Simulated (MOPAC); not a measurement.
GaH₂Br: frequency calculation

GaH₂Br, computed with MNDO, closed shell (MOPAC 23.2.5).

The geometry was optimised with MNDO.

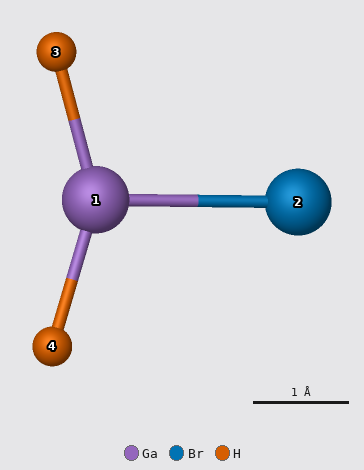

The structure (ball-and-stick view, seen at an oblique angle; atoms are numbered from 1 in the order of the input). Sticks mark near contacts. Bond lengths as drawn: Br–Ga 2.20 Å and Ga–H 1.61 Å.

**Results in brief**

| quantity | value |
| --- | --- |
| outcome | converged |
| heat of formation | 66.32 kcal/mol |
| basis functions | 10 |
| zero-point energy | 0.010425 hartree |
| wavenumbers, lowest and highest | 377 and 1460 cm⁻¹ |
| hardware | 1 thread of AMD EPYC (Zen 3), 16 GiB of memory available, shared host |
| peak memory | 0.082 GiB |

MOPAC's energies along a path are heats of formation.

**Input file (job.mop)**
```
MNDO THERMO FORCE SINGLET AUX(PRECISION=6) T=10M THREADS=1
MNDO frequencies
[GaH2][Br]
Ga    -0.184328 +1     0.011374 +1    -0.095651 +1
Br     1.812000 +1    -0.300843 +1     0.782214 +1
H     -1.160648 +1    -1.055676 +1     0.620256 +1
H     -0.020430 +1     1.205170 +1    -1.169155 +1
```

Launch command:
```bash
mopac job.mop
```

**Output**
```
MOPAC v23.2.5
MNDO CALCULATION RESULTS

 *  MNDO       - The MNDO Hamiltonian to be used
 *  SINGLET    - SPIN STATE DEFINED AS A SINGLET
 *  FORCE      - FORCE CALCULATION SPECIFIED
 *  THREADS=1  - MULTI-THREADING NOT USED
 *  AUX        - OUTPUT AUXILIARY INFORMATION
 *  THERMO     - THERMODYNAMIC QUANTITIES TO BE CALCULATED
MNDO THERMO FORCE SINGLET AUX(PRECISION=6) T=10M THREADS=1
 MNDO frequencies
 [GaH2][Br]
   ATOM   CHEMICAL          X               Y               Z
  NUMBER   SYMBOL      (ANGSTROMS)     (ANGSTROMS)     (ANGSTROMS)

     1      Ga         -0.18432800  *   0.01137400  *  -0.09565100  *
     2      Br          1.81200000  *  -0.30084300  *   0.78221400  *
     3       H         -1.16064800  *  -1.05567600  *   0.62025600  *
     4       H         -0.02043000  *   1.20517000  *  -1.16915500  *

          CARTESIAN COORDINATES

    NO.       ATOM           X           Y           Z

     1        Ga         -0.1843      0.0114     -0.0957
     2        Br          1.8120     -0.3008      0.7822
     3         H         -1.1606     -1.0557      0.6203
     4         H         -0.0204      1.2052     -1.1692

           Empirical Formula: H2 Ga Br  =     4 atoms

      MOLECULAR POINT GROUP   :   C2v

 SINGLET STATE CALCULATION

      RHF CALCULATION, NO. OF DOUBLY OCCUPIED LEVELS = 6

          HEAT OF FORMATION =      66.324503 KCALS/MOLE

          CARTESIAN COORDINATE DERIVATIVES

   NUMBER  ATOM         X            Y            Z

     1      Ga     -0.002666     0.001424    -0.009841
     2      Br      0.007949     0.002602     0.001663
     3       H     -0.000211    -0.003511     0.004089
     4       H     -0.005072    -0.000515     0.004089

 DIPOLE           X         Y         Z       TOTAL
 POINT-CHG.    -4.999    -0.000    -0.000     4.999
 HYBRID         0.378    -0.000    -0.000     0.378
 SUM           -4.621    -0.000    -0.000     4.621

          GRADIENT NORM =   0.01583

          MOLECULAR WEIGHT =  151.65

          ROTATIONAL CONSTANTS IN CM(-1)

          A =    3.47958061   B =    0.09064302   C =    0.08834172

           PRINCIPAL MOMENTS OF INERTIA IN UNITS OF 10**(-40)*GRAM-CM**2

          A =        8.0449   B =      308.8241   C =      316.8690

          ORIENTATION OF MOLECULE IN FORCE CALCULATION

    NO.       ATOM         X         Y         Z

     1         Ga      -1.1548   -0.0000   -0.0000
     2         Br       1.0483   -0.0000   -0.0000
     3          H      -1.6030    1.5503   -0.0000
     4          H      -1.6032   -1.5503    0.0005

    FIRST DERIVATIVES WILL BE USED IN THE CALCULATION OF SECOND DERIVATIVES

          ESTIMATED TIME TO COMPLETE CALCULATION =        0.19 SECONDS

    FOR POINT-GROUP C2v  THERE ARE   4 UNIQUE SYMMETRY FUNCTIONS.

 STEP:   1 TIME =     0.01 SECS, INTEGRAL =      0.01 TIME LEFT:    599.99
 STEP:   2 TIME =     0.00 SECS, INTEGRAL =      0.01 TIME LEFT:    599.99
 STEP:   3 TIME =     0.01 SECS, INTEGRAL =      0.02 TIME LEFT:    599.98
 STEP:   4 TIME =     0.01 SECS, INTEGRAL =      0.02 TIME LEFT:    599.98
 STEP:   5 TIME =     0.01 SECS, INTEGRAL =      0.03 TIME LEFT:    599.97
 STEP:   6 TIME =     0.00 SECS, INTEGRAL =      0.03 TIME LEFT:    599.97
 STEP:   7 TIME =     0.01 SECS, INTEGRAL =      0.04 TIME LEFT:    599.96
 STEP:   8 TIME =     0.01 SECS, INTEGRAL =      0.05 TIME LEFT:    599.95
 STEP:   9 TIME =     0.00 SECS, INTEGRAL =      0.05 TIME LEFT:    599.95
 STEP:  10                       INTEGRAL =      0.05 TIME LEFT:    599.95
 STEP:  11                       INTEGRAL =      0.05 TIME LEFT:    599.95
 STEP:  12                       INTEGRAL =      0.05 TIME LEFT:    599.95

(To convert to Hartree/Bohr^2, multiply by (10^(-21) x N x a0^2)/(4.184 x 627.51) =  0.0642)

           FORCE MATRIX IN MILLIDYNES/ANGSTROM

                 Ga  1      Br  2       H  3       H  4
 ------------------------------------------------------
    Ga    1   4.398611
    Br    2   3.340044   3.338449
     H    3   1.085923   0.102982   1.164627
     H    4   1.086263   0.102940   0.125004   1.164627

          HEAT OF FORMATION =      66.324503 KCALS/MOLE

          ZERO POINT ENERGY       6.542 KCAL/MOL

           NORMAL COORDINATE ANALYSIS (Total motion = 1 Angstrom)

   Root No.       1         2         3         4         5         6

                 1 A1      1 B2      1 B1      2 A1      2 B2      3 A1

                 377.0     439.8     469.3     481.3    1349.0    1459.7

           1   -0.1078   -0.0000   -0.0000   -0.0319    0.0000    0.0042
           2   -0.0000    0.0140   -0.0000    0.0000   -0.0136    0.0000
           3    0.0000   -0.0000   -0.0171   -0.0000    0.0000    0.0000
           4    0.1037    0.0000    0.0000    0.0165    0.0000    0.0004
           5    0.0000   -0.0090    0.0000   -0.0000   -0.0001   -0.0000
           6   -0.0000    0.0000    0.0025    0.0000    0.0000   -0.0000
           7   -0.3808   -0.4716    0.0000    0.4465   -0.1414   -0.1633
           8   -0.1022   -0.1273    0.0001    0.1645    0.4725    0.4701
           9    0.0000    0.0000    0.4902   -0.0000    0.0000   -0.0001
          10   -0.3808    0.4716    0.0000    0.4465    0.1414   -0.1633
          11    0.1022   -0.1273    0.0001   -0.1645    0.4725   -0.4701
          12   -0.0000    0.0000    0.4902    0.0000   -0.0001    0.0001

           MASS-WEIGHTED COORDINATE ANALYSIS (NORMAL COORDINATES)

   Root No.       1         2         3         4         5         6

                 1 A1      1 B2      1 B1      2 A1      2 B2      3 A1

                 377.0     439.8     469.3     481.3    1349.0    1459.7

           1   -0.6393   -0.0000   -0.0000   -0.3591    0.0000    0.0501
           2   -0.0000    0.1654   -0.0000    0.0000   -0.1596    0.0000
           3    0.0000   -0.0000   -0.2004   -0.0000    0.0000    0.0000
           4    0.6582    0.0000    0.0000    0.1996    0.0000    0.0052
           5    0.0000   -0.1140    0.0000   -0.0000   -0.0011   -0.0000
           6   -0.0000    0.0000    0.0317    0.0000    0.0000   -0.0000
           7   -0.2715   -0.6688    0.0000    0.6049   -0.2001   -0.2318
           8   -0.0729   -0.1805    0.0001    0.2229    0.6687    0.6671
           9    0.0000    0.0000    0.6924   -0.0000    0.0000   -0.0001
          10   -0.2715    0.6688    0.0000    0.6049    0.2001   -0.2318
          11    0.0729   -0.1805    0.0001   -0.2229    0.6687   -0.6671
          12   -0.0000    0.0001    0.6924    0.0000   -0.0002    0.0001

          DESCRIPTION OF VIBRATIONS

 VIBRATION          1    1A1         ATOM PAIR     ENERGY CONTRIBUTION    RADIAL
 FREQUENCY           377.01         Ga1 -- Br2         +61.0% ( 96.6%)    100.0%
 TRANSITION DIPOLE   0.2511         Ga1 -- H 4         +19.5% ( 54.6%)     21.1%
 TRAVEL (Ang.)       0.0819         Ga1 -- H 3         +19.5% ( 54.6%)     21.1%
 REDUCED MASS       26.6583
 EFFECTIVE MASS     68.2078
 FORCE CONSTANT      2.2325

 VIBRATION          2    1B2         ATOM PAIR     ENERGY CONTRIBUTION    RADIAL
 FREQUENCY           439.75         Ga1 -- H 3         +49.6% ( 73.3%)      3.8%
 TRANSITION DIPOLE   0.0371         Ga1 -- H 4         +49.6% ( 73.3%)      3.8%
 TRAVEL (Ang.)       0.5380         Ga1 -- Br2          +0.8% (  9.0%)      0.0%
 REDUCED MASS        0.5298
 EFFECTIVE MASS      2.0631
 FORCE CONSTANT      0.0604

 VIBRATION          3    1B1         ATOM PAIR     ENERGY CONTRIBUTION    RADIAL
 FREQUENCY           469.34         Ga1 -- H 4         +49.8% ( 52.4%)      0.0%
 TRANSITION DIPOLE   0.5779         Ga1 -- H 3         +49.8% ( 52.4%)      0.0%
 TRAVEL (Ang.)       0.4995         Ga1 -- Br2          +0.3% (  4.1%)      0.0%
 REDUCED MASS        0.5758
 EFFECTIVE MASS      1.7083
 FORCE CONSTANT      0.0747

 VIBRATION          4    2A1         ATOM PAIR     ENERGY CONTRIBUTION    RADIAL
 FREQUENCY           481.32         Ga1 -- H 3         +44.7% ( 68.6%)      0.3%
 TRANSITION DIPOLE   0.8868         Ga1 -- H 4         +44.7% ( 68.6%)      0.3%
 TRAVEL (Ang.)       0.2927         Ga1 -- Br2         +10.6% ( 33.3%)    100.0%
 REDUCED MASS        1.6349
 EFFECTIVE MASS      9.8538
 FORCE CONSTANT      0.2232

 VIBRATION          5    2B2         ATOM PAIR     ENERGY CONTRIBUTION    RADIAL
 FREQUENCY          1348.99         Ga1 -- H 4         +50.0% ( 74.0%)     99.8%
 TRANSITION DIPOLE   1.1807         Ga1 -- H 3         +50.0% ( 74.0%)     99.8%
 TRAVEL (Ang.)       0.3089
 REDUCED MASS        0.5239
 EFFECTIVE MASS      1.4228
 FORCE CONSTANT      0.5617

 VIBRATION          6    3A1         ATOM PAIR     ENERGY CONTRIBUTION    RADIAL
 FREQUENCY          1459.74         Ga1 -- H 3         +50.0% ( 67.7%)     98.6%
 TRANSITION DIPOLE   0.3310         Ga1 -- H 4         +50.0% ( 67.7%)     98.6%
 TRAVEL (Ang.)       0.3034
 REDUCED MASS        0.5018
 EFFECTIVE MASS      1.0503
 FORCE CONSTANT      0.6300

      SYMMETRY NUMBER FOR POINT-GROUP C2v =  2

          SYSTEM IS A GROUND STATE

 [GaH2][Br]
 MNDO frequencies

          MOLECULE IS NOT LINEAR

          THERE ARE  6 GENUINE VIBRATIONS IN THIS SYSTEM
          THIS THERMODYNAMICS CALCULATION IS LIMITED TO
          MOLECULES WHICH HAVE NO INTERNAL ROTATIONS

                    CALCULATED THERMODYNAMIC PROPERTIES
                                          *
   TEMP. (K)   PARTITION FUNCTION   H.O.F.    ENTHALPY  HEAT CAPACITY ENTROPY
                                   KCAL/MOL   CAL/MOLE    CAL/K/MOL  CAL/K/MOL

 298.00  VIB.     0.1680D+01                   693.2429     5.7216     3.3578
         ROT.     0.1583D+05                   888.2803     2.9808    22.1959
         INT.     0.2659D+05                  1581.5232     8.7024    25.5536
         TRA.     0.1806D+28                  1480.4672     4.9680    40.9571
         TOT.                       66.325    3061.9904    13.6704    66.5107

 200.00  VIB.     0.1196D+01                   224.5219     3.6734     1.4775
         ROT.     0.8701D+04                   596.1613     2.9808    21.0072
         INT.     0.1040D+05                   820.6831     6.6542    22.4847
         TRA.     0.9927D+27                   993.6021     4.9680    38.9760
         TOT.                       65.077    1814.2853    11.6222    61.4607

 210.00  VIB.     0.1231D+01                   262.5737     3.9345     1.6631
         ROT.     0.9362D+04                   625.9693     2.9808    21.1526
         INT.     0.1152D+05                   888.5430     6.9153    22.8158
         TRA.     0.1068D+28                  1043.2822     4.9680    39.2184
         TOT.                       65.194    1931.8253    11.8833    62.0341

 220.00  VIB.     0.1269D+01                   303.1654     4.1815     1.8519
         ROT.     0.1004D+05                   655.7774     2.9808    21.2913
         INT.     0.1274D+05                   958.9428     7.1623    23.1432
         TRA.     0.1145D+28                  1092.9623     4.9680    39.4495
         TOT.                       65.314    2051.9051    12.1303    62.5927

 230.00  VIB.     0.1311D+01                   346.1593     4.4151     2.0430
         ROT.     0.1073D+05                   685.5855     2.9808    21.4238
         INT.     0.1407D+05                  1031.7447     7.3959    23.4668
         TRA.     0.1224D+28                  1142.6424     4.9680    39.6703
         TOT.                       65.437    2174.3872    12.3639    63.1371

 240.00  VIB.     0.1356D+01                   391.4261     4.6363     2.2356
         ROT.     0.1144D+05                   715.3935     2.9808    21.5507
         INT.     0.1551D+05                  1106.8197     7.6171    23.7863
         TRA.     0.1305D+28                  1192.3226     4.9680    39.8817
         TOT.                       65.562    2299.1422    12.5851    63.6680

 250.00  VIB.     0.1404D+01                   438.8462     4.8459     2.4292
         ROT.     0.1216D+05                   745.2016     2.9808    21.6723
         INT.     0.1707D+05                  1184.0478     7.8267    24.1015
         TRA.     0.1387D+28                  1242.0027     4.9680    40.0845
         TOT.                       65.689    2426.0505    12.7947    64.1861

 260.00  VIB.     0.1455D+01                   488.3096     5.0451     2.6231
         ROT.     0.1290D+05                   775.0097     2.9808    21.7893
         INT.     0.1876D+05                  1263.3192     8.0259    24.4124
         TRA.     0.1471D+28                  1291.6828     4.9680    40.2794
         TOT.                       65.818    2555.0020    12.9939    64.6918

 270.00  VIB.     0.1509D+01                   539.7157     5.2346     2.8171
         ROT.     0.1365D+05                   804.8177     2.9808    21.9018
         INT.     0.2060D+05                  1344.5335     8.2154    24.7189
         TRA.     0.1557D+28                  1341.3629     4.9680    40.4669
         TOT.                       65.948    2685.8963    13.1835    65.1858

 280.00  VIB.     0.1567D+01                   592.9734     5.4155     3.0108
         ROT.     0.1441D+05                   834.6258     2.9808    22.0102
         INT.     0.2259D+05                  1427.5992     8.3963    25.0210
         TRA.     0.1644D+28                  1391.0430     4.9680    40.6476
         TOT.                       66.081    2818.6422    13.3643    65.6685

 290.00  VIB.     0.1629D+01                   647.9996     5.5885     3.2039
         ROT.     0.1519D+05                   864.4339     2.9808    22.1148
         INT.     0.2475D+05                  1512.4334     8.5693    25.3186
         TRA.     0.1733D+28                  1440.7231     4.9680    40.8219
         TOT.                       66.216    2953.1565    13.5373    66.1405

 300.00  VIB.     0.1694D+01                   704.7188     5.7542     3.3961
         ROT.     0.1599D+05                   894.2419     2.9808    22.2158
         INT.     0.2707D+05                  1598.9607     8.7350    25.6120
         TRA.     0.1824D+28                  1490.4032     4.9680    40.9903
         TOT.                       66.352    3089.3639    13.7031    66.6023

 310.00  VIB.     0.1762D+01                   763.0624     5.9134     3.5874
         ROT.     0.1679D+05                   924.0500     2.9808    22.3136
         INT.     0.2959D+05                  1687.1124     8.8943    25.9010
         TRA.     0.1916D+28                  1540.0833     4.9680    41.1532
         TOT.                       66.490    3227.1957    13.8623    67.0542

 320.00  VIB.     0.1835D+01                   822.9677     6.0667     3.7776
         ROT.     0.1761D+05                   953.8580     2.9808    22.4082
         INT.     0.3231D+05                  1776.8257     9.0475    26.1858
         TRA.     0.2009D+28                  1589.7634     4.9680    41.3110
         TOT.                       66.629    3366.5891    14.0155    67.4968

 330.00  VIB.     0.1911D+01                   884.3772     6.2144     3.9666
         ROT.     0.1844D+05                   983.6661     2.9808    22.4999
         INT.     0.3524D+05                  1868.0433     9.1952    26.4665
         TRA.     0.2104D+28                  1639.4435     4.9680    41.4638
         TOT.                       66.770    3507.4868    14.1632    67.9303

 340.00  VIB.     0.1991D+01                   947.2379     6.3570     4.1542
         ROT.     0.1929D+05                  1013.4742     2.9808    22.5889
         INT.     0.3840D+05                  1960.7120     9.3378    26.7431
         TRA.     0.2200D+28                  1689.1236     4.9680    41.6121
         TOT.                       66.912    3649.8356    14.3058    68.3553

 350.00  VIB.     0.2075D+01                  1011.5008     6.4949     4.3405
         ROT.     0.2014D+05                  1043.2822     2.9808    22.6753
         INT.     0.4180D+05                  2054.7830     9.4757    27.0158
         TRA.     0.2298D+28                  1738.8037     4.9680    41.7562
         TOT.                       67.056    3793.5867    14.4437    68.7719

 360.00  VIB.     0.2163D+01                  1077.1203     6.6283     4.5253
         ROT.     0.2101D+05                  1073.0903     2.9808    22.7593
         INT.     0.4546D+05                  2150.2106     9.6091    27.2846
         TRA.     0.2397D+28                  1788.4838     4.9680    41.8961
         TOT.                       67.201    3938.6945    14.5772    69.1807

 370.00  VIB.     0.2256D+01                  1144.0538     6.7577     4.7087
         ROT.     0.2189D+05                  1102.8984     2.9808    22.8409
         INT.     0.4939D+05                  2246.9522     9.7385    27.5497
         TRA.     0.2498D+28                  1838.1639     4.9680    42.0322
         TOT.                       67.348    4085.1161    14.7065    69.5819

 380.00  VIB.     0.2353D+01                  1212.2611     6.8831     4.8906
         ROT.     0.2279D+05                  1132.7064     2.9808    22.9204
         INT.     0.5362D+05                  2344.9675     9.8639    27.8110
         TRA.     0.2600D+28                  1887.8440     4.9680    42.1647
         TOT.                       67.495    4232.8116    14.8320    69.9758

 390.00  VIB.     0.2455D+01                  1281.7042     7.0049     5.0710
         ROT.     0.2369D+05                  1162.5145     2.9808    22.9979
         INT.     0.5816D+05                  2444.2187     9.9857    28.0689
         TRA.     0.2703D+28                  1937.5242     4.9680    42.2938
         TOT.                       67.644    4381.7429    14.9537    70.3626

 400.00  VIB.     0.2561D+01                  1352.3471     7.1231     5.2498
         ROT.     0.2461D+05                  1192.3226     2.9808    23.0733
         INT.     0.6304D+05                  2544.6697    10.1039    28.3232
         TRA.     0.2808D+28                  1987.2043     4.9680    42.4195
         TOT.                       67.794    4531.8740    15.0719    70.7427

   *: NOTE: HEATS OF FORMATION ARE RELATIVE TO THE
            ELEMENTS IN THEIR STANDARD STATE AT 298K
              (=  Standard Enthalpy of Formation).

            Hvib:  Zero-point energy is not included.
                   frequencies of less than zero cm-1 are not included.
            Hrot = (3/2)RT
            Htra = (3/2)RT + pV = (5/2)RT

            Heat capacity is Cp, not Cv

           FORCE CONSTANT IN CARTESIAN COORDINATES (Millidynes/A)

    ATOM   CHEMICAL       X               Y               Z
   NUMBER   SYMBOL  FORCE CONSTANT  FORCE CONSTANT  FORCE CONSTANT

      1      Ga        3.834245        2.123209        0.364287
      2      Br        3.336362        0.119300        0.011262
      3       H        0.219183        1.057392        0.063835
      4       H        0.219180        1.057395        0.063835

 *                    *
 * JOB ENDED NORMALLY *
 *                    *

 TOTAL JOB TIME:             0.07 SECONDS

 == MOPAC DONE ==
```

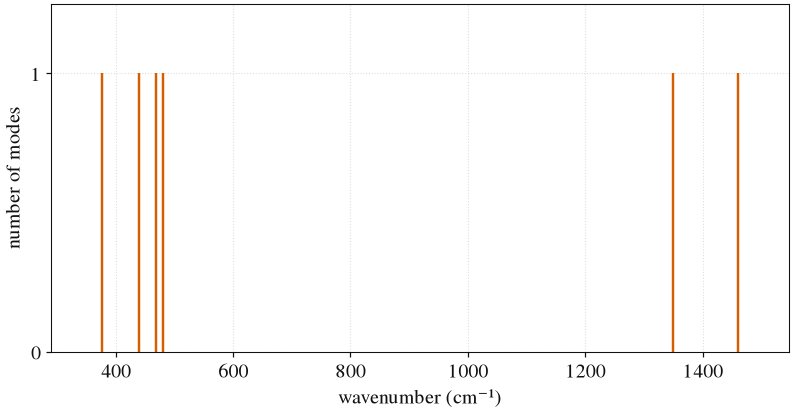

Harmonic vibrational wavenumbers from the force constants; neighbouring modes closer than 5 cm⁻¹ are counted in one stick. 6 modes from 377 to 1460 cm⁻¹, none imaginary.
